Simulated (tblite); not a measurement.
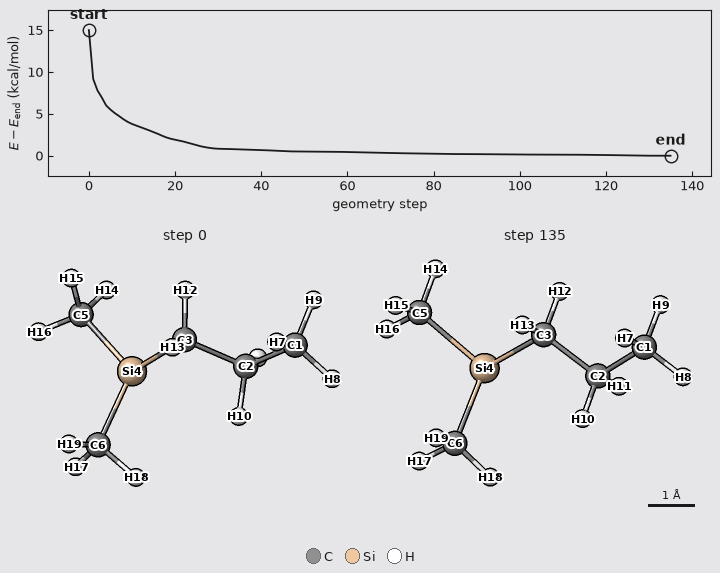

First and last geometry of a relaxation of C5H13Si (multiplicity 2), with the history of the run. The picture is a ball-and-stick view, seen at a tilt.

The calculation used tblite 0.8.0, GFN2-xTB geometry optimisation, gas phase. 

> What do the curves and the structures tell?

It converged. After 135 geometry steps the energy has fallen by 15.0 kcal/mol. The largest moves after the best rigid fit, 0.90 Å, are those of H14 and H15. By element the largest moves are H 0.90 Å, C 0.49 Å, Si 0.37 Å. Near-neighbour distances that change, for instance: Si4–C5 1.832 → 1.908 Å, Si4–C6 1.841 → 1.909 Å, C3–Si4 1.853 → 1.914 Å, C5–H14 1.138 → 1.085 Å. Among the angles between lasting bonds that change: C2–C3–Si4 104.8° → 113.5°, Si4–C3–H13 116.3° → 109.3°, C5–Si4–C6 116.4° → 110.1°. Among other motions, groups turn about Si4–C5 by about 35°, C3–Si4 by about 35°, C1–C2 by about 20°. The run took 0.78 s on 1 thread of Arm Neoverse V2, with other jobs on the host.
